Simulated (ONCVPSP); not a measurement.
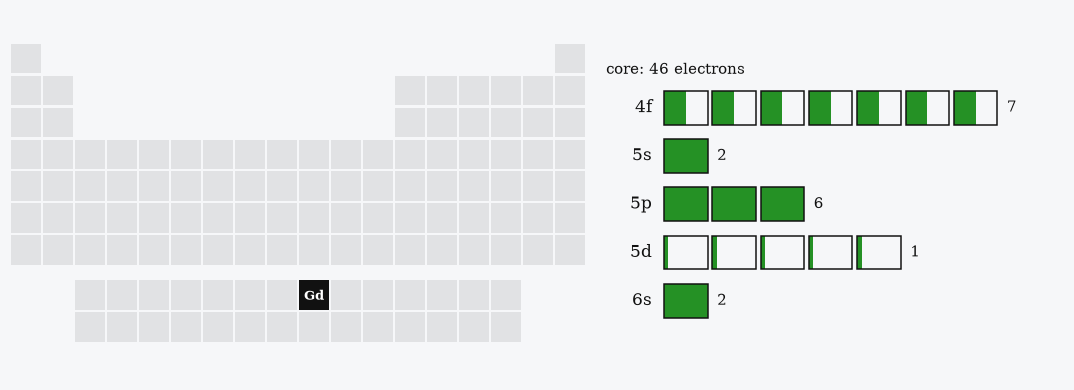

Left, the place of gadolinium in the periodic table; right, the valence shells of the reference configuration: a box for each of the 2l + 1 orbitals, shaded by the share of the shell that is filled, with the electron count at the right.

**Pseudopotential generation: Gd (part 1 of 2)**

Gadolinium (Gd, Z = 64), core [Kr] 4d10, reference valence 4f7 5s2 5p6 5d1 6s2, valence charge 18. Computed at this level: ONCV potential, LDA (Perdew-Wang 92), fully relativistic, made with ONCVPSP 4.0.1.

The input:
```
# ATOM AND REFERENCE CONFIGURATION
# atsym  z   nc   nv     iexc    psfile
  Gd 64.00    9    5  -001012      upf
#
#   n    l    f
    1    0    2.00
    2    0    2.00
    2    1    6.00
    3    0    2.00
    3    1    6.00
    3    2   10.00
    4    0    2.00
    4    1    6.00
    4    2   10.00
    4    3    7.00
    5    0    2.00
    5    1    6.00
    5    2    1.00
    6    0    2.00
#
# PSEUDOPOTENTIAL AND OPTIMIZATION
# lmax
    3
#
#   l,   rc,      ep,       ncon, nbas, qcut
    0    2.05    0.00    4    8    6.30
    1    1.70    0.00    5    9    4.60
    2    2.70    0.00    3    8    6.90
    3    1.35    0.00    4    8   10.30
#
# LOCAL POTENTIAL
# lloc, lpopt,  rc(5),   dvloc0
    3    5    1.35    0.00
#
# VANDERBILT-KLEINMAN-BYLANDER PROJECTORs
# l, nproj, debl
    0    2    0.40
    1    2    2.60
    2    3    0.70
    3    0    2.20
#
# MODEL CORE CHARGE
# icmod, fcfact, rcfact
    2    0.15    1.05
#
# LOG DERIVATIVE ANALYSIS
# epsh1, epsh2, depsh
   -3.00    5.00    0.02
#
# OUTPUT GRID
# rlmax, drl
    6.00    0.01
#
# TEST CONFIGURATIONS
# ncnf
    4
# nvcnf
#   n    l    f
    5
    4    3    7.00
    5    0    2.00
    5    1    6.00
    5    2    1.00
    6    0    1.00
#
    5
    4    3    7.00
    5    0    2.00
    5    1    6.00
    5    2    1.00
    6    0    0.00
#
    5
    4    3    7.00
    5    0    2.00
    5    1    6.00
    5    2    0.00
    6    0    0.00
#
    5
    4    3    6.00
    5    0    2.00
    5    1    6.00
    5    2    2.00
    6    0    1.00
#
```

Launched with:
```bash
oncvpspr.x < Gd.dat > Gd.out
```

Output (extracts):
```
ONCVPSP  (Optimized Norm-Conservinng Vanderbilt PSeudopotential)
relativistic version 4.0.1

#   n    l    f        energy (Ha)
    1    0    2.00    -1.8376422D+03
    2    0    2.00    -3.0330802D+02
    2    1    6.00    -2.6256064D+02    -2.8810342D+02
    3    0    2.00    -6.7220843D+01
    3    1    6.00    -5.5382925D+01    -6.0620173D+01
    3    2   10.00    -4.2805896D+01    -4.3948011D+01
    4    0    2.00    -1.3520334D+01
    4    1    6.00    -9.7793544D+00    -1.0951681D+01
    4    2   10.00    -5.3287109D+00    -5.5406544D+00
    4    3    7.00    -3.1431792D-01    -3.4218435D-01
    5    0    2.00    -1.8297025D+00
    5    1    6.00    -9.5767604D-01    -1.1196828D+00
    5    2    1.00    -9.4966481D-02    -1.0493063D-01
    6    0    2.00    -1.5687620D-01

Reference configufation results
  iterations    30
  all-electron total energy (Ha)   -1.12725268D+04

Begin loop to  construct optimized pseudo wave functions
and semi-local pseudopoentials for all angular momenta

Calculating optimized projector #   1

 for l=   0

    Fraction of norm inside rc  0.932921
    Optimizing pswf for qcut=   6.31 a_B^-1,  ecut=  19.89 Ha
    Residual kinetic energy error=  1.02D-06 Ha

    Energy error per electron        Cutoff
         Ha          eV             Ha
         0.01000     0.27211       10.33
         0.00100     0.02721       13.47
         0.00010     0.00272       16.00
         0.00001     0.00027       17.98

Calculating optimized projector #   2

 for l=   0

    Fraction of norm inside rc  0.053448
    Optimizing pswf for qcut=   6.31 a_B^-1,  ecut=  19.89 Ha
    Residual kinetic energy error=  9.08D-07 Ha

    Energy error per electron        Cutoff
         Ha          eV             Ha
         0.01000     0.27211        7.63
         0.00100     0.02721       12.12
         0.00010     0.00272       15.34
         0.00001     0.00027       17.68

   Wellstate for l =  1  n =  7 kap= -2
     eigenvalue =   1.6423
     asymptotic potential =   2.1423
     half-point radius =  3.9024

Calculating optimized projector #   1

 for l=   1

    Fraction of norm inside rc  0.627180
    Optimizing pswf for qcut=   4.60 a_B^-1,  ecut=  10.56 Ha
    Residual kinetic energy error=  9.95D-03 Ha

    Energy error per electron        Cutoff
         Ha          eV             Ha
         0.01000     0.27211       10.51
         0.00100     0.02721       68.85
         0.00010     0.00272       87.73
         0.00001     0.00027       97.54

Calculating optimized projector #   2

 for l=   1

    Fraction of norm inside rc  0.076941
    Optimizing pswf for qcut=   4.60 a_B^-1,  ecut=  10.56 Ha
    Residual kinetic energy error=  7.51D-03 Ha

    Energy error per electron        Cutoff
         Ha          eV             Ha
         0.01000     0.27211        8.89
         0.00100     0.02721       24.30
         0.00010     0.00272       53.66
         0.00001     0.00027       90.88

   Wellstate for l =  1  n =  7 kap=  1
     eigenvalue =   1.4803

Calculating optimized projector #   1

 for l=   1

    Fraction of norm inside rc  0.696816
    Optimizing pswf for qcut=   4.60 a_B^-1,  ecut=  10.56 Ha
    Residual kinetic energy error=  9.06D-03 Ha

    Energy error per electron        Cutoff
         Ha          eV             Ha
         0.01000     0.27211        9.81
         0.00100     0.02721       70.78
         0.00010     0.00272       88.62
         0.00001     0.00027       98.21

Calculating optimized projector #   2

 for l=   1

    Fraction of norm inside rc  0.076412
    Optimizing pswf for qcut=   4.60 a_B^-1,  ecut=  10.56 Ha
    Residual kinetic energy error=  6.36D-03 Ha

    Energy error per electron        Cutoff
         Ha          eV             Ha
         0.01000     0.27211        7.06
         0.00100     0.02721       24.14
         0.00010     0.00272       54.17
         0.00001     0.00027       87.03

   Wellstate for l =  2  n =  6 kap= -3
     eigenvalue =   0.6050
     asymptotic potential =   1.1050
     half-point radius =  4.6211

   Wellstate for l =  2  n =  7 kap= -3
     eigenvalue =   1.3050
     asymptotic potential =   1.8050
     half-point radius =  5.2569

Calculating optimized projector #   1

 for l=   2

    Fraction of norm inside rc  0.539964
    Optimizing pswf for qcut=   6.90 a_B^-1,  ecut=  23.80 Ha
    Residual kinetic energy error=  3.33D-10 Ha

    Energy error per electron        Cutoff
         Ha          eV             Ha
         0.01000     0.27211        5.94
         0.00100     0.02721        8.41
         0.00010     0.00272       10.64
         0.00001     0.00027       12.53

Calculating optimized projector #   2

 for l=   2

    Fraction of norm inside rc  0.247223
    Optimizing pswf for qcut=   6.90 a_B^-1,  ecut=  23.80 Ha
    Residual kinetic energy error=  3.98D-10 Ha

    Energy error per electron        Cutoff
         Ha          eV             Ha
         0.01000     0.27211        6.70
         0.00100     0.02721        9.07
         0.00010     0.00272       11.23
         0.00001     0.00027       13.11

Calculating optimized projector #   3

 for l=   2

    Fraction of norm inside rc  0.168724
    Optimizing pswf for qcut=   6.90 a_B^-1,  ecut=  23.80 Ha
    Residual kinetic energy error=  3.00D-10 Ha

    Energy error per electron        Cutoff
         Ha          eV             Ha
         0.01000     0.27211        7.07
         0.00100     0.02721        9.46
         0.00010     0.00272       11.55
         0.00001     0.00027       13.30

   Wellstate for l =  2  n =  6 kap=  2
     eigenvalue =   0.5951

   Wellstate for l =  2  n =  7 kap=  2
     eigenvalue =   1.2944

Calculating optimized projector #   1

 for l=   2

    Fraction of norm inside rc  0.569737
    Optimizing pswf for qcut=   6.90 a_B^-1,  ecut=  23.80 Ha
    Residual kinetic energy error=  3.16D-10 Ha

    Energy error per electron        Cutoff
         Ha          eV             Ha
         0.01000     0.27211        6.26
         0.00100     0.02721        8.82
         0.00010     0.00272       11.14
         0.00001     0.00027       13.08

Calculating optimized projector #   2

 for l=   2

    Fraction of norm inside rc  0.243094
    Optimizing pswf for qcut=   6.90 a_B^-1,  ecut=  23.80 Ha
    Residual kinetic energy error=  3.40D-10 Ha

    Energy error per electron        Cutoff
         Ha          eV             Ha
         0.01000     0.27211        6.94
         0.00100     0.02721        9.44
         0.00010     0.00272       11.75
         0.00001     0.00027       13.79

Calculating optimized projector #   3

 for l=   2

    Fraction of norm inside rc  0.171484
    Optimizing pswf for qcut=   6.90 a_B^-1,  ecut=  23.80 Ha
    Residual kinetic energy error=  2.15D-10 Ha

    Energy error per electron        Cutoff
         Ha          eV             Ha
         0.01000     0.27211        7.33
         0.00100     0.02721        9.85
         0.00010     0.00272       12.09
         0.00001     0.00027       14.03

Calculating optimized projector #   1

 for l=   3

    Fraction of norm inside rc  0.864364
    Optimizing pswf for qcut=  10.30 a_B^-1,  ecut=  53.06 Ha
    Residual kinetic energy error=  3.84D-03 Ha

    Energy error per electron        Cutoff
         Ha          eV             Ha
         0.01000     0.27211       49.54
         0.00100     0.02721      102.85
         0.00010     0.00272      153.87
         0.00001     0.00027      236.90

Calculating optimized projector #   1

 for l=   3

    Fraction of norm inside rc  0.870958
    Optimizing pswf for qcut=  10.30 a_B^-1,  ecut=  53.06 Ha
    Residual kinetic energy error=  3.97D-03 Ha

    Energy error per electron        Cutoff
         Ha          eV             Ha
         0.01000     0.27211       49.64
         0.00100     0.02721      104.15
         0.00010     0.00272      154.41
         0.00001     0.00027      237.71

Construct Vanderbilt / Kleinmman-Bylander projectors

B matrix Hermiticity error, ll=  0  kap= -1
   1   2    1.4359D-04

  Orthonormal projector coefficients  1.9137E+01 -1.1421E+01

B matrix Hermiticity error, ll=  1  kap= -2
   1   2   -2.8626D-04

  Orthonormal projector coefficients  1.8063E+01 -1.0648E+01

B matrix Hermiticity error, ll=  1  kap=  1
   1   2   -3.1950D-04

  Orthonormal projector coefficients  1.7883E+01 -6.8242E+00

B matrix Hermiticity error, ll=  2  kap= -3
   1   2    4.7116D-05
   1   3   -7.5219D-05
   2   3    4.3152D-05

  Orthonormal projector coefficients  1.7791E+01  5.2030E+00  1.1556E-01

B matrix Hermiticity error, ll=  2  kap=  2
   1   2    4.8700D-05
   1   3   -7.8027D-05
   2   3    4.3435D-05

  Orthonormal projector coefficients  2.1011E+01  7.0475E+00  1.2940E-01

 Orthonormal scalar projector coefficients, l =  1
  1.7995E+01 -9.3477E+00 -2.4420E-02  6.3677E-03

 Orthonormal spin-orbit projector coefficients, l =  1
 -2.7299E+00  6.2152E-01 -4.5642E-01  1.3511E-01

 Orthonormal scalar projector coefficients, l =  2
  1.8975E+01  6.0417E+00  1.2230E-01  2.4194E-03  1.5954E-04  4.5056E-05

 Orthonormal spin-orbit projector coefficients, l =  2
 -2.0111E+00 -7.8076E-02  4.9798E-02  9.3689E-03 -1.6998E-03  5.8016E-04

 Orthonormal scalar projector coefficients, l =  3

 Orthonormal spin-orbit projector coefficients, l =  3

Model core correction analysis
  based on d2Exc/dn_idn_j

d2excae - all-electron derivatives

   -1.774864D-02   -1.008593D-02   -7.635102D-03   -2.605899D-03
   -1.006861D-03
   -1.008586D-02   -1.868509D-02   -1.641472D-02   -6.413808D-03
   -1.483699D-03
   -7.635054D-03   -1.641473D-02   -1.628962D-02   -8.749191D-03
   -2.580719D-03
   -2.605866D-03   -6.413803D-03   -8.749118D-03   -1.307322D-02
   -1.239217D-02
   -1.006817D-03   -1.483675D-03   -2.580546D-03   -1.238940D-02
   -1.981613D-02

d2excps - pseudofunction derivatives with no core correction

   -4.523682D-02   -2.282006D-02   -1.500092D-02   -4.131218D-03
   -2.121356D-03
   -2.282048D-02   -2.518829D-02   -2.222763D-02   -8.865805D-03
   -2.030098D-03
   -1.500110D-02   -2.222760D-02   -2.249709D-02   -1.201383D-02
   -3.352488D-03
   -4.131184D-03   -8.865800D-03   -1.201370D-02   -1.650881D-02
   -1.456378D-02
   -2.121345D-03   -2.030059D-03   -3.352180D-03   -1.455988D-02
   -2.245987D-02

rms 2nd derivative error    7.502882E-03

amplitude prefactor, scale prefactor
    2.6325    1.4003

d2excps - pseudofunction derivatives with core correction

   -3.251606D-02   -1.784971D-02   -1.239873D-02   -3.725714D-03
   -1.688829D-03
   -1.784973D-02   -2.206115D-02   -2.035722D-02   -8.490862D-03
   -1.799370D-03
   -1.239868D-02   -2.035713D-02   -2.123782D-02   -1.173563D-02
   -3.227320D-03
   -3.725641D-03   -8.490824D-03   -1.173548D-02   -1.644037D-02
   -1.454121D-02
   -1.688765D-03   -1.799315D-03   -3.227008D-03   -1.453731D-02
   -2.244092D-02

rms 2nd derivative error    4.513894E-03

Pseudoatom total energy -107.963861

Diagnostic tests using Vanderbilt-Kleinman-Bylander pseudopotentials
  relativistic with J = L +/- 1/2 projectors

   l  kap   rcore       rmatch      e in        delta e    norm test   slope test

   0  -1   2.0520022   2.1143054  -1.8297025  -0.0000040   1.0001453   1.0001392
   0  -1   2.0520022   2.1143054  -0.1568762   0.0000015   1.0000246   1.0000258

   1  -2   1.7046704   1.7564278  -0.9576760  -0.0000111   1.0000482   1.0000729
   1   1   1.7046704   1.7564278  -1.1196828  -0.0000112   1.0004323   1.0004251
   1  -2   1.7046704   1.7564278   1.6423240   0.0000017   1.0004644   1.0004644
   1   1   1.7046704   1.7564278   1.5995303   0.0000172   1.0004376   1.0004376

   2  -3   2.7019974   2.7840359  -0.0949665  -0.0000005   1.0000350   1.0000463
   2   2   2.7019974   2.7840359  -0.1049306   0.0000013   1.0000393   1.0000323
   2  -3   2.7019974   2.7840359   0.6050335   0.0000033   1.0001337   1.0001337
   2   2   2.7019974   2.7840359   0.5944046   0.0000043   1.0001346   1.0001346
   2  -3   2.7019974   2.7840359   1.3050335   0.0000188   1.0001540   1.0001540
   2   2   2.7019974   2.7840359   1.2963134   0.0000210   1.0001523   1.0001523

   3  -4   1.3580543   1.3992878  -0.3143179  -0.0118561   1.0059482   0.9965091
   3   3   1.3580543   1.3992878  -0.3421844   0.0160104   0.9920626   1.0044771

Diagnostic tests using Vanderbilt-Kleinman-Bylander pseudopotentials
  relativistic with scalar and spin-orbit non-local projectors

   l  kap   rcore       rmatch      e in        delta e    norm test   slope test

   0  -1   2.0520022   2.1143054  -1.8297025  -0.0000040   1.0001453   1.0001392
   0  -1   2.0520022   2.1143054  -0.1568762   0.0000015   1.0000246   1.0000258

   1  -2   1.7046704   1.7564278  -0.9576760  -0.0012765   1.0002558   0.9982137
   1   1   1.7046704   1.7564278  -1.1196828  -0.0015520   1.0014751   0.9996939
   1  -2   1.7046704   1.7564278   1.6423240  -0.0030475   1.0004208   1.0004208
   1   1   1.7046704   1.7564278   1.5995303  -0.0027504   1.0002591   1.0002591

   2  -3   2.7019974   2.7840359  -0.0949665  -0.0007098   0.9998862   0.9918451
   2   2   2.7019974   2.7840359  -0.1049306  -0.0004091   1.0002357   0.9962746
   2  -3   2.7019974   2.7840359   0.6050335  -0.0017554   0.9999672   0.9999672
   2   2   2.7019974   2.7840359   0.5944046  -0.0014809   1.0002559   1.0002559
   2  -3   2.7019974   2.7840359   1.3050335  -0.0010272   0.9996108   0.9996108
   2   2   2.7019974   2.7840359   1.2963134  -0.0009566   0.9996069   0.9996069

   3  -4   1.3580543   1.3992878  -0.3143179  -0.0118561   1.0059482   0.9965091
   3   3   1.3580543   1.3992878  -0.3421844   0.0160104   0.9920626   1.0044771

Ghost test for J = L + 1/2

 Testing for bound ghosts
   n   l    E NL Schr. Eq   E Basis Diag.   E Cutoff

       0                       -9.504996     62.76  WARNING - GHOST(-)
   1   0       -1.829707       -1.823562     62.76
   2   0       -0.156875       -0.116711     62.76

       1                       -2.035405    135.99  WARNING - GHOST(-)
   2   1       -0.957687       -0.956893    135.99

   3   2       -0.094967       -0.091338     60.66

 Testing for highly-localized positive-energy ghosts
       l    <radius>/rc     E Basis Diag.   E Cutoff

       2        0.656388        7.640160     60.66  WARNING - GHOST(+)

Ghost test for J = L - 1/2

 Testing for bound ghosts
   n   l    E NL Schr. Eq   E Basis Diag.   E Cutoff

       0                       -9.504996     62.76  WARNING - GHOST(-)
   1   0       -1.829707       -1.823562     62.76
   2   0       -0.156875       -0.116711     62.76

   2   1       -1.119694       -1.119095    135.99

   3   2       -0.104929       -0.101554     60.66

 Testing for highly-localized positive-energy ghosts
       l    <radius>/rc     E Basis Diag.   E Cutoff

       1        0.275358       -0.972052    135.99  WARNING - GHOST(+)

       2        0.645842        7.795931     60.66  WARNING - GHOST(+)

Test configuration 0

   n   l kap    f        eae           eps        diff
   1   0  -1  2.0000-1837.64218965
   2   0  -1  2.0000 -303.30802218
   2   1  -2  4.0000 -262.56064121
   2   1   1  2.0000 -288.10342367
   3   0  -1  2.0000  -67.22084331
   3   1  -2  4.0000  -55.38292456
   3   1   1  2.0000  -60.62017271
   3   2  -3  6.0000  -42.80589597
   3   2   2  4.0000  -43.94801080
   4   0  -1  2.0000  -13.52033440
   4   1  -2  4.0000   -9.77935437
   4   1   1  2.0000  -10.95168071
   4   2  -3  6.0000   -5.32871087
   4   2   2  4.0000   -5.54065444
   4   3  -4  4.0000   -0.31431792   -0.32617397   -1.19E-02
   4   3   3  3.0000   -0.34218435   -0.32617397    1.60E-02
   5   0  -1  2.0000   -1.82970247   -1.82970651   -4.04E-06
   5   1  -2  4.0000   -0.95767604   -0.95768713   -1.11E-05
   5   1   1  2.0000   -1.11968280   -1.11969403   -1.12E-05
   5   2  -3  0.6000   -0.09496648   -0.09496695   -4.73E-07
   5   2   2  0.4000   -0.10493063   -0.10492936    1.27E-06
   6   0  -1  2.0000   -0.15687620   -0.15687472    1.48E-06

    Total energies and differences
      AE_ref= -1.12725268E+04  AE_tst= -1.12725268E+04  dif=  0.00E+00
      PS_ref= -1.07963861E+02  PS_tst= -1.07963861E+02  dif= -2.84E-14
      PSP excitation error=  2.84E-14

Test configuration 1

   n   l kap    f        eae           eps        diff
   1   0  -1  2.0000-1837.87978995
   2   0  -1  2.0000 -303.54436186
   2   1  -2  4.0000 -262.79703778
   2   1   1  2.0000 -288.33989498
   3   0  -1  2.0000  -67.45676933
   3   1  -2  4.0000  -55.61885283
   3   1   1  2.0000  -60.85612301
   3   2  -3  6.0000  -43.04181930
   3   2   2  4.0000  -44.18394067
   4   0  -1  2.0000  -13.75636728
   4   1  -2  4.0000  -10.01542754
   4   1   1  2.0000  -11.18772460
   4   2  -3  6.0000   -5.56478835
   4   2   2  4.0000   -5.77672549
   4   3  -4  4.0000   -0.55019321   -0.56281550   -1.26E-02
   4   3   3  3.0000   -0.57808479   -0.56281550    1.53E-02
   5   0  -1  2.0000   -2.06574905   -2.06591148   -1.62E-04
   5   1  -2  4.0000   -1.19290545   -1.19290665   -1.20E-06
   5   1   1  2.0000   -1.35530289   -1.35534289   -4.00E-05
   5   2  -3  0.6000   -0.31296041   -0.31290409    5.63E-05
   5   2   2  0.4000   -0.32451978   -0.32446090    5.89E-05
   6   0  -1  1.0000   -0.35063236   -0.35064502   -1.27E-05

    Total energies and differences
      AE_ref= -1.12725268E+04  AE_tst= -1.12722750E+04  dif=  2.52E-01
      PS_ref= -1.07963861E+02  PS_tst= -1.07712127E+02  dif=  2.52E-01
      PSP excitation error= -1.14E-06

Test configuration 2
```

(Continued in part 2.) Outcome of the run: generated, with a ghost state; no spin-orbit splitting in 4f; the pseudo-atom misses its reference levels by up to 0.44 eV (4f).

Cost: the ONCVPSP run behind this took 6.7 s on one thread (processor not recorded).
